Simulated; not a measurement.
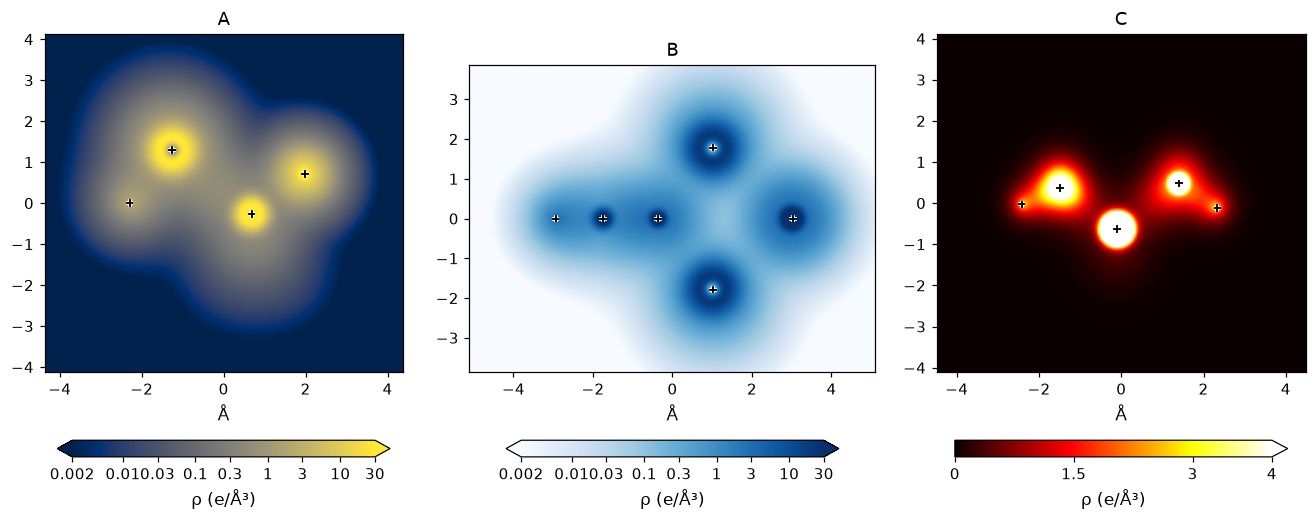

The electron density of 3 systems, each on a plane through atoms (crosses mark nuclei in the plane).

Level of theory: isolated molecule in a Gaussian basis; Kohn-Sham density functional theory, functional PBE0.

System 1: CHBClIn2 (SMILES [BH][C]1[In][Cl]->[In]1) (doublet), the molecular plane. Geometry: B3LYP-D3(BJ)/def2-SVP; core potentials replace the inner electrons of In.

| atom | x (Å) | y (Å) | z (Å) |
| --- | --- | --- | --- |
| C | -0.0895 | 0.4591 | 1.1023 |
| B | 0.8908 | 1.4385 | 1.0847 |
| Cl | -2.4905 | -1.9396 | 1.1484 |
| In | 0.0795 | -1.6539 | 1.8824 |
| In | -2.2170 | 0.6157 | 0.3590 |
| H | 1.7298 | 2.2768 | 1.0697 |

System 2: CH5AgFNSi, the plane of atoms Si5, C1 and H7. Geometry: B3LYP-D3(BJ)/def2-SVP; core potentials replace the inner electrons of Ag.

```yaml
atoms:
  - { symbol: C, position_ang: [0.0536, 0.6100, 1.1181] }
  - { symbol: Ag, position_ang: [-3.1134, -1.0350, 0.4704] }
  - { symbol: F, position_ang: [-0.7931, 0.2038, -1.5251] }
  - { symbol: N, position_ang: [0.0880, -2.0320, -0.1030] }
  - { symbol: Si, position_ang: [-0.8153, -0.5612, -0.0616] }
  - { symbol: H, position_ang: [0.0305, 0.2168, 2.1460] }
  - { symbol: H, position_ang: [-0.4258, 1.6006, 1.1110] }
  - { symbol: H, position_ang: [1.1077, 0.7417, 0.8162] }
  - { symbol: H, position_ang: [-0.2738, -2.8428, -0.5947] }
  - { symbol: H, position_ang: [1.1044, -2.0018, -0.1493] }
```

System 3: CH4ClFSiTe, the plane of atoms F3, Si4 and Te5. Geometry: PBE0-D3(BJ)/def2-SVP; core potentials replace the inner electrons of Te.

```xyz
9

C    -1.4035    1.1488   -0.1336
Cl    0.6096    3.2492   -1.4241
F    -0.4829    0.8454   -2.8027
Si    0.0120    1.2794   -1.3194
Te    1.9205   -0.2462   -0.8452
H    -2.2110    1.8341   -0.4350
H    -1.7892    0.1186   -0.1172
H    -1.0775    1.4179    0.8821
H     2.1757    0.5340    0.6039
```

Match each panel to its system.

Answer. Panel A is system 3, CH4ClFSiTe: the plane holds F, Si, Te and H. Si–F (1.62 Å): ρ at the midpoint is about 1 e/Å³. Panel B is system 1, CHBClIn2: the plane holds C, B, Cl, In and H. C–B (1.39 Å): ρ at the midpoint is about 1.9 e/Å³. Panel C is system 2, CH5AgFNSi: the plane holds C, N, Si and H. Si–N (1.73 Å): the density is about 1.1 e/Å³ at the midpoint.

Time and hardware: 3 timed runs behind this (inputs of 6 to 10 atoms) took 7.8 to 36 s of wall time each, on 2 threads of Arm Neoverse V1 or Arm Neoverse V2. Launch command: `dft run input.yaml --threads 2 --pin off --max-ram 4350MiB --events-out events.jsonl --progress --plain --runs-dir runs`. The hosts were shared with other jobs. The program was a development build.
